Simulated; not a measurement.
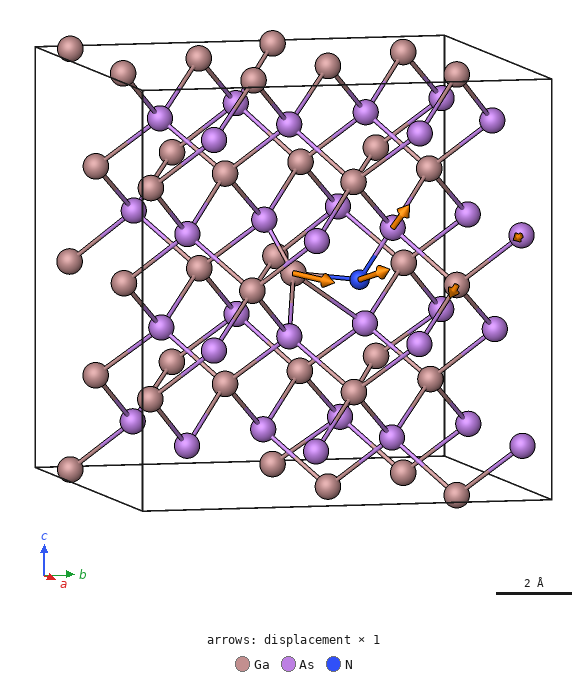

This is a relaxation of a defect cell of composition Ga32As32N (cell charge −1). The starting structure is drawn; orange arrows show the displacements, at their true length.

Style: ball-and-stick. Shown: the cell of the calculation (origin shifted), slightly off an axis.

These are results of DFT, PBEsol, PAW, plane waves, not measurements. Settings: plane-wave cutoff 420 eV; k-point mesh 1 × 1 × 1; mesh shifted by (0.25, 0.25, 0.25); no spin polarisation; atoms relaxed in a fixed cell; force threshold 0.03 eV/Å; at most 80 steps.

What happened in the run?

Answer. The energy falls by 9.547 eV per cell of the calculation in 13 accepted moves (14 points after the start). The largest force component goes from 25 to 0.03 eV/Å. The line search rejected the trial step at point 10 of the run. The atom that moves furthest is a Ga atom (1.32 Å roughly along [1 1 0]). Largest moves by element: Ga 1.32 Å, N 1.11 Å, As 0.88 Å. The cell stays as it was. Near-neighbour distances that change, for instance: Ga–N 3.007 → 1.878 Å, As–Ga 1.666 → 2.557 Å, As–As 4.007 → 3.282 Å, As–N 2.625 → 3.348 Å. New bonds form, among them: Ga–N (3.01 → 1.88 Å). Bond angles that change, for instance: As–Ga–N 67.2° → 108.3°, As–Ga–N 65.8° → 101.2°, As–Ga–As 108.8° → 75.5°.

Limits of the set-up: the cell is charged, on a uniform background, and energies carry no finite-size correction.

Run time: the PBEsol relaxation behind this (65 atoms in its input) needed 33 s on one NVIDIA H100 GPU, with 4 threads of AMD EPYC 7R13. Command: `dft run in.yaml --threads 4 --pin off --max-ram 42750MiB --runs-dir r --events-out ev --progress --plain --backend cuda --devices 0, --max-vram 37GiB`. The host was shared, so the time is rough. The program was a development build.
